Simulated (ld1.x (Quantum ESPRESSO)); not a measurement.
# Cadmium: generating and testing an ultrasoft potential

Do these settings give a usable potential? It is generated, then checked for transferability, scattering, ghosts and hardness.

The numbers are computed with ld1.x (Quantum ESPRESSO) 7.5 (LDA (PW92), scalar-relativistic, spin-unpolarised reference atom).

## (1) The design

The settings as typed:

- element: cadmium (Cd, Z = 48)
- type: ultrasoft
- frozen core: [Ar] 3d10
- valence charge: 20
- reference configuration: 4s2 4p6 4d10 5s1.5 5p0 (charge +0.5)
- partial waves: 4s (bound): rcut 1.15, rcutus 1.30 bohr; 5s (bound): rcut 1.15, rcutus 1.30 bohr; 4p (bound): rcut 1.30, rcutus 1.50 bohr; 5p (bound, empty): rcut 1.30, rcutus 1.50 bohr; 4d (bound): rcut 0.90, rcutus 1.10 bohr; 4d channel at -0.85 Ry: rcut 0.90, rcutus 1.10 bohr
- local potential: all-electron potential smoothed inside 1.15 bohr (lloc = -1)
- core correction: a·sin(br)/r model core inside 0.95 bohr
- augmentation charge: PSQ, inside the norm-conserving radii

The nodes and maxima of the atom's own shells, from an earlier all-electron run, set the scale for the radii.

All-electron outer shells of the reference configuration (LDA (PW92), scalar-relativistic, ld1.x):

```json
{"shell": "3p", "level (eV)": "-605.19", "outermost node (bohr)": "0.14", "outermost maximum (bohr)": "0.32"}
{"shell": "3d", "level (eV)": "-398.25", "outermost node (bohr)": "–", "outermost maximum (bohr)": "0.27"}
{"shell": "4s", "level (eV)": "-110.13", "outermost node (bohr)": "0.43", "outermost maximum (bohr)": "0.79"}
{"shell": "4p", "level (eV)": "-71.28", "outermost node (bohr)": "0.43", "outermost maximum (bohr)": "0.84"}
{"shell": "4d", "level (eV)": "-16.16", "outermost node (bohr)": "0.42", "outermost maximum (bohr)": "0.98"}
{"shell": "5s", "level (eV)": "-9.58", "outermost node (bohr)": "1.06", "outermost maximum (bohr)": "2.26"}
{"shell": "5p", "level (eV)": "-4.31", "outermost node (bohr)": "1.19", "outermost maximum (bohr)": "2.98"}
```

## (2) Generating the potential

Cd.in reads:

```
 &input
   title='Cd', zed=48., rel=1, dft='PW', iswitch=3,
   config='[Kr] 4d10 5s1.5 5p0',
   nld=3, rlderiv=1.65, eminld=-10.0, emaxld=5.0, deld=0.04
 /
 &inputp
   pseudotype=3, tm=.true., lloc=-1, rcloc=1.15,
   nlcc=.true., rcore=0.95,
   which_augfun='PSQ', rmatch_augfun_nc=.true.,
   file_pseudopw='Cd.UPF', file_wfcaegen='ae.wfc', file_wfcncgen='nc.wfc', file_beta='beta', file_chi='chi', file_wfcusgen='us.wfc'
 /
6
4S  1  0   2.00   0.00  1.15  1.30  0.0
5S  2  0   1.50   0.00  1.15  1.30  0.0
4P  2  1   6.00   0.00  1.30  1.50  0.0
5P  3  1   0.00   0.00  1.30  1.50  0.0
4D  3  2  10.00   0.00  0.90  1.10  0.0
4D  3  2   0.00  -0.85  0.90  1.10  0.0
 &test
   configts(1)='4s2 4p6 4d10 5s1.5 5p0'
 /
```

Launch:

```sh
$ ld1.x < Cd.in > Cd.out
```

The output, Cd.out (without the banner and most projector matrices):

```text
     Program LD1 v.7.5
     --------------------------- All-electron run ----------------------------

     Cd
     scalar relativistic calculation

     atomic number is 48.00
     dft =PW   lsd =0 sic =0 latt =0  beta=0.20 tr2=1.0E-14
     Exchange-correlation= PW
                           (   1   4   0   0   0   0   0)
     mesh =1239 r(mesh) =  99.86297 a.u. xmin = -7.00 dx = 0.01250
     1 Ry =  13.60569312 eV, c = 137.03599908

     n l     nl                  e(Ry)          e(Ha)          e(eV)
     1 0     1S 1( 2.00)     -1947.5458      -973.7729    -26497.7103
     2 0     2S 1( 2.00)      -289.4684      -144.7342     -3938.4178
     2 1     2P 1( 6.00)      -259.9365      -129.9682     -3536.6161
     3 0     3S 1( 2.00)       -54.1687       -27.0843      -737.0022
     3 1     3P 1( 6.00)       -44.4806       -22.2403      -605.1901
     4 0     4S 1( 2.00)        -8.0944        -4.0472      -110.1294
     4 1     4P 1( 6.00)        -5.2390        -2.6195       -71.2802
     3 2     3D 1(10.00)       -29.2709       -14.6354      -398.2502
     4 2     4D 1(10.00)        -1.1876        -0.5938       -16.1583
     5 0     5S 1( 1.50)        -0.7044        -0.3522        -9.5837
     5 1     5P 1( 0.00)        -0.3168        -0.1584        -4.3100

     final scf error:  5.3E-15 reached in  27 iterations

     Etot =  -11178.937574 Ry,   -5589.468787 Ha, -152097.194076 eV

     Ekin =   11629.561495 Ry,    5814.780747 Ha,  158228.244853 eV
     Encl =  -27024.325936 Ry,  -13512.162968 Ha, -367684.685547 eV
     Eh   =    4514.017024 Ry,    2257.008512 Ha,   61416.330384 eV
     Exc  =    -298.190157 Ry,    -149.095078 Ha,   -4057.083766 eV

     normalization and overlap integrals

     s(1S/1S) =  1.000000  <r> =   0.0304  <r2> =    0.0013  r(max) =   0.0198
     s(2S/2S) =  1.000000  <r> =   0.1318  <r2> =    0.0205  r(max) =   0.1112
     s(2P/2P) =  1.000000  <r> =   0.1149  <r2> =    0.0161  r(max) =   0.0888
     s(3S/3S) =  1.000000  <r> =   0.3590  <r2> =    0.1474  r(max) =   0.3259
     s(3P/3P) =  1.000000  <r> =   0.3576  <r2> =    0.1485  r(max) =   0.3178
     s(4S/4S) =  1.000000  <r> =   0.8786  <r2> =    0.8753  r(max) =   0.7916
     s(4P/4P) =  1.000000  <r> =   0.9598  <r2> =    1.0568  r(max) =   0.8427
     s(3D/3D) =  1.000000  <r> =   0.3350  <r2> =    0.1335  r(max) =   0.2668
     s(4D/4D) =  1.000000  <r> =   1.2840  <r2> =    2.0077  r(max) =   0.9790
     s(5S/5S) =  1.000000  <r> =   2.7312  <r2> =    8.5418  r(max) =   2.2621
     s(5P/5P) =  1.000000  <r> =   3.7069  <r2> =   15.9735  r(max) =   2.9781

     ------------------------ End of All-electron run ------------------------

     --------------------- Generating US pseudopotential ---------------------

      Generating local potential from pseudized AE potential:
      Matching radius rcloc =   1.1500

      Local pseudo, rcloc= 1.137 Estimated cut-off energy=    19.35 Ry

      Computing core charge for nlcc:

       r > 0.95 : true rho core
       r < 0.95 : rho core = a sin(br)/r    a=   0.98  b=   3.01

      Integrated core pseudo-charge :   0.35
      Wfc-us  4S rcutus= 1.289  Estimated cut-off energy=    32.30 Ry
      Wfc-us  5S rcutus= 1.289  Estimated cut-off energy=    62.96 Ry
      Wfc-us  4P rcutus= 1.498  Estimated cut-off energy=    37.95 Ry
      Wfc-us  5P rcutus= 1.498  Estimated cut-off energy=    69.74 Ry
      Wfc-us  4D rcutus= 1.109  Estimated cut-off energy=    91.43 Ry
      Wfc-us  4D rcutus= 1.109  Estimated cut-off energy=    92.15 Ry

     Q pseudized with Bessel functions
     Expected ecutrho=     484.1786 due to l1=  2   l2=  2

     ------------------- End of pseudopotential generation -------------------

     [... the all-electron block is printed once more ...]


     Computing logarithmic derivative in   1.64472
     Computing logarithmic derivative in   1.64472
     Computing the partial wave expansion
     R is outside the sphere for l=    0 j= 0.00
     R is outside the sphere for l=    0 j= 0.00
     R is outside the sphere for l=    1 j= 0.00
     R is outside the sphere for l=    1 j= 0.00
     R is outside the sphere for l=    2 j= 0.00
     R is outside the sphere for l=    2 j= 0.00

     ---------------------- Testing the pseudopotential ----------------------

     Cd
     scalar relativistic calculation

     atomic number is 48.00   valence charge is 20.00
     dft =PW   lsd =0 sic =0 latt =0  beta=0.20 tr2=1.0E-14
     mesh =1239 r(mesh) =  99.86297 xmin = -7.00 dx = 0.01250

     n l     nl             e AE (Ry)        e PS (Ry)    De AE-PS (Ry)
     1 0     4S   1( 2.00)       -8.09437       -8.09430       -0.00007
     2 1     4P   1( 6.00)       -5.23900       -5.23892       -0.00008
     3 2     4D   1(10.00)       -1.18761       -1.18758       -0.00003
     2 0     5S   1( 1.50)       -0.70439       -0.70437       -0.00002
     3 1     5P   1( 0.00)       -0.31678       -0.31677       -0.00001

     eps = 7.5E-17  iter =  6

     Etot =  -11178.937574 Ry,   -5589.468787 Ha, -152097.194076 eV
     Etotps =  -341.494566 Ry,    -170.747283 Ha,   -4646.270268 eV

     Ekin =     130.290895 Ry,      65.145447 Ha,    1772.697930 eV
     Encl =    -776.700085 Ry,    -388.350042 Ha,  -10567.543004 eV
     Ehrt =     289.659632 Ry,     144.829816 Ha,    3941.020057 eV
     Ecxc =     -30.867530 Ry,     -15.433765 Ha,    -419.974135 eV
     (Ecc =      -0.278627 Ry,      -0.139313 Ha,      -3.790907 eV)
     Epseu=      46.122522 Ry,      23.061261 Ha,     627.528884 eV

     ---------------------- End of pseudopotential test ----------------------
```

Run time: 2.9 s. Hardware: 1 thread of Intel Xeon 6975P-C, shared host. (Generation and the later configuration tests together.)

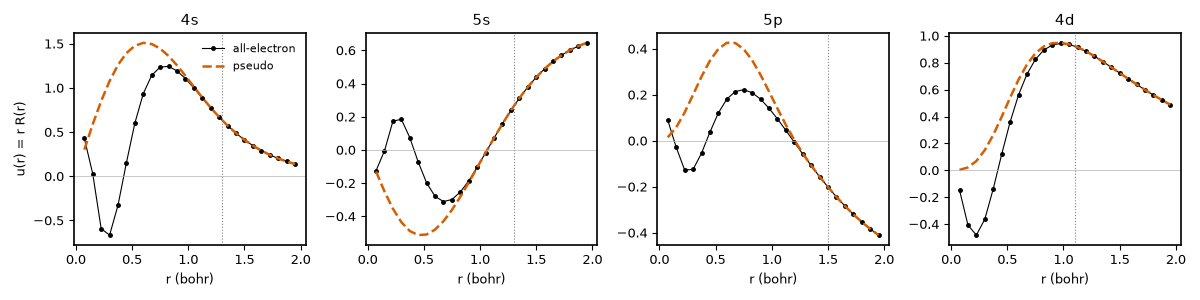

All-electron and pseudo partial waves (4s, 5s, 5p, 4d), with the matching radii dotted. The curves join 26 sampled radii, too few to resolve the innermost nodes.

## (3) Configuration tests

Cd.test.in reads:

```
 &input
   title='Cd', zed=48., rel=1, dft='PW', iswitch=2,
   config='[Kr] 4d10 5s1.5 5p0'
 /
 &test
   file_pseudo='Cd.UPF', nconf=10,
   configts(1)='4s2 4p6 4d10 5s1.5 5p0',
   configts(2)='4s2 4p6 4d10 5s2 5p0',
   configts(3)='4s2 4p6 4d10 5s1 5p0',
   configts(4)='4s2 4p6 4d10 5s0 5p0',
   configts(5)='4s2 4p5 4d10 5s2 5p0',
   configts(6)='4s2 4p6 4d10 5s0 5p1',
   configts(7)='4s2 4p6 4d9 5s0 5p0',
   configts(8)='4s2 4p6 4d10 5s1 5p1',
   configts(9)='4s2 4p6 4d10 5s1.5 5p0', lsdts(9)=1,
   configts(10)='4s2 4p6 4d10 5s1 5p0', lsdts(10)=1
 /
```

Launch:

```sh
$ ld1.x < Cd.test.in > Cd.test.out
```

Cd.test.out, the pseudopotential blocks:

```text
     ---------------------- Testing the pseudopotential ----------------------

     Cd
     scalar relativistic calculation

     atomic number is 48.00   valence charge is 20.00
     dft =PW   lsd =0 sic =0 latt =0  beta=0.20 tr2=1.0E-14
     mesh =1239 r(mesh) =  99.86297 xmin = -7.00 dx = 0.01250

     n l     nl             e AE (Ry)        e PS (Ry)    De AE-PS (Ry)
     1 0     4S   1( 2.00)       -8.09437       -8.09430       -0.00007
     2 1     4P   1( 6.00)       -5.23900       -5.23892       -0.00008
     3 2     4D   1(10.00)       -1.18761       -1.18758       -0.00003
     2 0     5S   1( 1.50)       -0.70439       -0.70437       -0.00002
     3 1     5P   1( 0.00)       -0.31678       -0.31677       -0.00001

     eps = 7.5E-17  iter =  6

     Etot =  -11178.937574 Ry,   -5589.468787 Ha, -152097.194076 eV
     Etotps =  -341.494566 Ry,    -170.747283 Ha,   -4646.270268 eV

     Ekin =     130.290895 Ry,      65.145447 Ha,    1772.697930 eV
     Encl =    -776.700085 Ry,    -388.350042 Ha,  -10567.543004 eV
     Ehrt =     289.659632 Ry,     144.829816 Ha,    3941.020057 eV
     Ecxc =     -30.867530 Ry,     -15.433765 Ha,    -419.974135 eV
     (Ecc =      -0.278627 Ry,      -0.139313 Ha,      -3.790907 eV)
     Epseu=      46.122522 Ry,      23.061261 Ha,     627.528884 eV

     ---------------------- End of pseudopotential test ----------------------

     ---------------------- Testing the pseudopotential ----------------------

     Cd
     [...]
     n l     nl             e AE (Ry)        e PS (Ry)    De AE-PS (Ry)
     1 0     4S   1( 2.00)       -7.77944       -7.77924       -0.00020
     2 1     4P   1( 6.00)       -4.92359       -4.92321       -0.00038
     3 2     4D   1(10.00)       -0.87453       -0.87447       -0.00006
     2 0     5S   1( 2.00)       -0.43769       -0.43768       -0.00001
     3 1     5P   1( 0.00)       -0.09743       -0.09745        0.00002

     eps = 5.1E-15  iter =  8

     Etot =  -11179.222207 Ry,   -5589.611104 Ha, -152101.066704 eV
     Etotps =  -341.779241 Ry,    -170.889620 Ha,   -4650.143467 eV
     dEtot_ae =      -0.284633 Ry
     dEtot_ps =      -0.284675 Ry,   Delta E=       0.000042 Ry

     [...]
     ---------------------- End of pseudopotential test ----------------------

     ---------------------- Testing the pseudopotential ----------------------

     Cd
     [...]
     n l     nl             e AE (Ry)        e PS (Ry)    De AE-PS (Ry)
     1 0     4S   1( 2.00)       -8.43466       -8.43482        0.00015
     2 1     4P   1( 6.00)       -5.57972       -5.58024        0.00051
     3 2     4D   1(10.00)       -1.52490       -1.52492        0.00002
     2 0     5S   1( 1.00)       -0.98867       -0.98866       -0.00002
     3 1     5P   1( 0.00)       -0.55934       -0.55925       -0.00009

     eps = 2.1E-15  iter =  7

     Etot =  -11178.515017 Ry,   -5589.257509 Ha, -152091.444897 eV
     Etotps =  -341.071948 Ry,    -170.535974 Ha,   -4640.520262 eV
     dEtot_ae =       0.422557 Ry
     dEtot_ps =       0.422618 Ry,   Delta E=      -0.000061 Ry

     [...]
     ---------------------- End of pseudopotential test ----------------------

     ---------------------- Testing the pseudopotential ----------------------

     Cd
     [...]
     n l     nl             e AE (Ry)        e PS (Ry)    De AE-PS (Ry)
     1 0     4S   1( 2.00)       -9.17699       -9.17799        0.00100
     2 1     4P   1( 6.00)       -6.32260       -6.32551        0.00291
     3 2     4D   1(10.00)       -2.25716       -2.25747        0.00031
     2 0     5S   1( 0.00)       -1.59135       -1.59146        0.00011
     3 1     5P   1( 0.00)       -1.08191       -1.08141       -0.00051

     eps = 1.4E-15  iter =  7

     Etot =  -11177.227755 Ry,   -5588.613878 Ha, -152073.930805 eV
     Etotps =  -339.784439 Ry,    -169.892219 Ha,   -4623.002800 eV
     dEtot_ae =       1.709819 Ry
     dEtot_ps =       1.710127 Ry,   Delta E=      -0.000308 Ry

     [...]
     ---------------------- End of pseudopotential test ----------------------

     ---------------------- Testing the pseudopotential ----------------------

     Cd
     [...]
     n l     nl             e AE (Ry)        e PS (Ry)    De AE-PS (Ry)
     1 0     4S   1( 2.00)       -8.90272       -8.92099        0.01827  !
     2 1     4P   1( 5.00)       -6.02238       -6.08961        0.06723  !
     3 2     4D   1(10.00)       -1.88385       -1.88617        0.00232
     2 0     5S   1( 2.00)       -1.10718       -1.10946        0.00228
     3 1     5P   1( 0.00)       -0.63533       -0.62596       -0.00937  !

     eps = 1.0E-15  iter = 12

     Etot =  -11173.766479 Ry,   -5586.883239 Ha, -152026.837739 eV
     Etotps =  -336.286606 Ry,    -168.143303 Ha,   -4575.412367 eV
     dEtot_ae =       5.171095 Ry
     dEtot_ps =       5.207960 Ry,   Delta E=      -0.036864 Ry

     [...]
     ---------------------- End of pseudopotential test ----------------------

     ---------------------- Testing the pseudopotential ----------------------

     Cd
     [...]
     n l     nl             e AE (Ry)        e PS (Ry)    De AE-PS (Ry)
     1 0     4S   1( 2.00)       -8.55335       -8.55736        0.00402
     2 1     4P   1( 6.00)       -5.69843       -5.70978        0.01135  !
     3 2     4D   1(10.00)       -1.63855       -1.64004        0.00148
     2 0     5S   1( 0.00)       -1.06412       -1.06497        0.00085
     3 1     5P   1( 1.00)       -0.62382       -0.62305       -0.00077

     eps = 1.8E-15  iter = 10

     Etot =  -11178.080848 Ry,   -5589.040424 Ha, -152085.537718 eV
     Etotps =  -340.636947 Ry,    -170.318473 Ha,   -4634.601762 eV
     dEtot_ae =       0.856727 Ry
     dEtot_ps =       0.857619 Ry,   Delta E=      -0.000893 Ry

     [...]
     ---------------------- End of pseudopotential test ----------------------

     ---------------------- Testing the pseudopotential ----------------------

     Cd
     [...]
     n l     nl             e AE (Ry)        e PS (Ry)    De AE-PS (Ry)
     1 0     4S   1( 2.00)      -10.39467      -10.39602        0.00135
     2 1     4P   1( 6.00)       -7.52294       -7.53294        0.01000  !
     3 2     4D   1( 9.00)       -3.38539       -3.38571        0.00032
     2 0     5S   1( 0.00)       -2.39472       -2.39573        0.00101
     3 1     5P   1( 0.00)       -1.78761       -1.78515       -0.00246

     eps = 3.2E-15  iter = 17

     Etot =  -11174.415625 Ry,   -5587.207812 Ha, -152035.669818 eV
     Etotps =  -336.971626 Ry,    -168.485813 Ha,   -4584.732533 eV
     dEtot_ae =       4.521950 Ry
     dEtot_ps =       4.522940 Ry,   Delta E=      -0.000991 Ry

     [...]
     ---------------------- End of pseudopotential test ----------------------

     ---------------------- Testing the pseudopotential ----------------------

     Cd
     [...]
     n l     nl             e AE (Ry)        e PS (Ry)    De AE-PS (Ry)
     1 0     4S   1( 2.00)       -7.92211       -7.92393        0.00183
     2 1     4P   1( 6.00)       -5.06661       -5.07232        0.00571  !
     3 2     4D   1(10.00)       -1.01338       -1.01396        0.00058
     2 0     5S   1( 1.00)       -0.53047       -0.53082        0.00034
     3 1     5P   1( 1.00)       -0.16577       -0.16557       -0.00020

     eps = 8.1E-16  iter = 10

     Etot =  -11178.870254 Ry,   -5589.435127 Ha, -152096.278134 eV
     Etotps =  -341.427032 Ry,    -170.713516 Ha,   -4645.351420 eV
     dEtot_ae =       0.067321 Ry
     dEtot_ps =       0.067534 Ry,   Delta E=      -0.000214 Ry

     [...]
     ---------------------- End of pseudopotential test ----------------------

     ---------------------- Testing the pseudopotential ----------------------

     Cd
     [...]
     n l     nl             e AE (Ry)        e PS (Ry)    De AE-PS (Ry)
     1 0     4S   1( 1.00)       -8.09440       -8.09434       -0.00006
     2 1     4P   1( 3.00)       -5.23939       -5.23982        0.00043
     3 2     4D   1( 5.00)       -1.19070       -1.19068       -0.00002
     2 0     5S   1( 1.00)       -0.71643       -0.71643        0.00000
     3 1     5P   1( 0.00)       -0.32673       -0.32668       -0.00005
     1 0     4S   2( 1.00)       -8.09316       -8.09307       -0.00009
     2 1     4P   2( 3.00)       -5.23745       -5.23683       -0.00062
     3 2     4D   2( 5.00)       -1.18336       -1.18331       -0.00005
     2 0     5S   2( 0.50)       -0.69063       -0.69057       -0.00005
     3 1     5P   2( 0.00)       -0.30529       -0.30532        0.00003

     eps = 4.9E-15  iter =  6

     Etot =  -11178.940790 Ry,   -5589.470395 Ha, -152097.237823 eV
     Etotps =  -341.497789 Ry,    -170.748894 Ha,   -4646.314114 eV
     dEtot_ae =      -0.003215 Ry
     dEtot_ps =      -0.003223 Ry,   Delta E=       0.000007 Ry

     [...]
     ---------------------- End of pseudopotential test ----------------------

     ---------------------- Testing the pseudopotential ----------------------

     Cd
     [...]
     n l     nl             e AE (Ry)        e PS (Ry)    De AE-PS (Ry)
     1 0     4S   1( 1.00)       -8.43358       -8.43373        0.00015
     2 1     4P   1( 3.00)       -5.57950       -5.58111        0.00162
     3 2     4D   1( 5.00)       -1.53062       -1.53064        0.00002
     2 0     5S   1( 1.00)       -1.01441       -1.01445        0.00004
     3 1     5P   1( 0.00)       -0.58205       -0.58184       -0.00021
     1 0     4S   2( 1.00)       -8.43082       -8.43092        0.00010
     2 1     4P   2( 3.00)       -5.57513       -5.57439       -0.00074
     3 2     4D   2( 5.00)       -1.51420       -1.51417       -0.00003
     2 0     5S   2( 0.00)       -0.95378       -0.95368       -0.00010
     3 1     5P   2( 0.00)       -0.52721       -0.52723        0.00002

     eps = 7.3E-15  iter =  9

     Etot =  -11178.529981 Ry,   -5589.264991 Ha, -152091.648489 eV
     Etotps =  -341.086949 Ry,    -170.543475 Ha,   -4640.724358 eV
     dEtot_ae =       0.407593 Ry
     dEtot_ps =       0.407617 Ry,   Delta E=      -0.000024 Ry

     [...]
     ---------------------- End of pseudopotential test ----------------------
```

Excitation and ionisation energies from 4s2 4p6 4d10 5s1.5 5p0, with the error of the potential. Spin-polarised rows fill open shells by Hund's rule and count from the unpolarised reference.

```csv
valence configuration,charge,ΔE all-electron (eV),error AE − PS (meV)
4s2 4p6 4d10 5s2 5p0,0,-3.873,+0.6
4s2 4p6 4d10 5s1 5p0,+1,5.749,-0.8
4s2 4p6 4d10 5s0 5p0,+2,23.263,-4.2
4s2 4p5 4d10 5s2 5p0,+1,70.356,-502
4s2 4p6 4d10 5s0 5p1,+1,11.656,-12
4s2 4p6 4d9 5s0 5p0,+3,61.524,-13
4s2 4p6 4d10 5s1 5p1,0,0.916,-2.9
4s2 4p6 4d10 5s1.5 5p0 (spin-polarised),+0.5,-0.044,+0.1
4s2 4p6 4d10 5s1 5p0 (spin-polarised),+1,5.546,-0.3
```

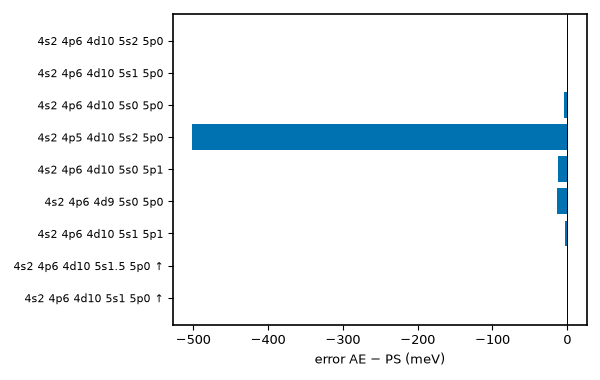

Error of the potential in each test configuration; ↑ marks spin-polarised tests.

## (4) Scattering by logarithmic derivatives

Taken from the files of the generation run. The phase is arctan(r·u′/u) with u = r·R, unwrapped, with energies in Ry. A pole is an energy at which the radial function vanishes at the test radius. The pseudo phase is shifted by a multiple of π to meet the all-electron one at the reference energy. Levels narrower than the energy grid can be missing from the poles. Left out: p, where the overlap operator is not positive , so their phases aren't trusted. The last column is the largest difference on the grid between −1 and +1 Ry.

```tsv
channel	radius (bohr)	reference (Ry)	poles AE	poles PS	window around the reference with phases within 0.05 rad (Ry)	largest difference near zero (rad)
s	1.65	-0.70	-7.64	-7.64	the whole range	0.002
d	1.65	-1.19	0.51	0.51	the whole range	0.001
```

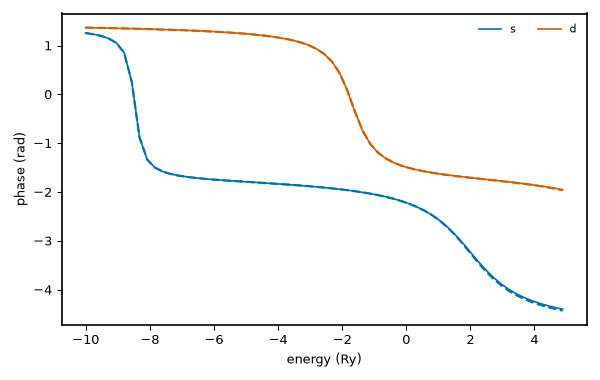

All-electron (solid) and pseudo (dashed) phases against energy.

## (5) Plane-wave convergence, by spherical Bessel functions

This step uses the generator's waves and projectors in a separate script. Basis: spherical Bessel functions vanishing at 20 bohr, q² up to the cutoff; potential fixed at the reference.

No cutoffs are read. The overlap operator is not positive in p (lowest eigenvalue -0.060), so the test is not defined there. The ghost test is not conclusive.

## (6) Outcome

| quantity | value |
| --- | --- |
| cutoffs | not determined |
| bound ghosts | not determined |
| largest test error (AE − PS), unpolarised tests | -502 meV, for 4s2 4p5 4d10 5s2 5p0 |
| largest phase difference near zero energy, channels read | 0.002 rad |
| lowest eigenvalue of the overlap (Bessel basis) | -0.060 (p) |
| density cutoff estimated by the generator | 484 Ry |

**Reading.** The overlap operator is not positive definite in p, so a plane-wave run would break down once the basis is large enough. The worst unpolarised test, 4s2 4p5 4d10 5s2 5p0, is off by 502 meV on 70.4 eV; by total energies transferability rates as poor. That test lies far up in energy; among those under 40 eV, nearer to bonding, the largest error is 12 meV. No cutoffs are read. Ghosts could not be judged. Near zero energy the phases of the channels with partial waves that could be evaluated agree within 0.002 rad. These are tests on the free atom; a crystal test is still owed.
